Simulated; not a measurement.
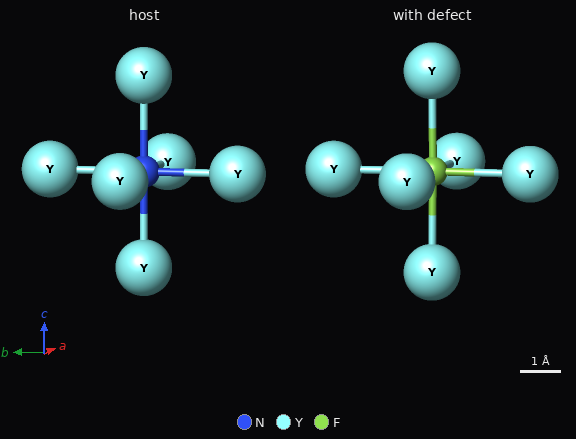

Left: perfect YN. Right: the same region with one point defect, after relaxing the atoms in a supercell of 64 sites. A ball-and-stick model of the atoms within 3.3 Å of one point, seen from a free direction.

Level of theory: DFT, PBEsol, PAW, plane waves. Settings: plane-wave cutoff 420 eV; k-point mesh 1 × 1 × 1; mesh shifted by (0.25, 0.25, 0.25); collinear spin. Fermi-Dirac smearing of 0.01 eV. The axes drawn are those of the host's conventional cell.

Question: Which defect is it?

Answer: A nitrogen atom is replaced by fluorine.

The charge state of the cell is 0.

Question: How does the lattice respond?

Answer: In the host the N atom has 6 Y at 2.43 Å; the F atom ends with 6 Y at 2.52 to 2.57 Å. Of the host's atoms, a yttrium atom moves furthest from its site, by 0.12 Å. The cell ends without a net magnetic moment.

The PBEsol relaxation behind this (64 atoms in its input) took 9.9 s on one NVIDIA GB200 GPU, with 8 threads of Arm Neoverse V2. The machine was shared with other jobs. The program was a development build.
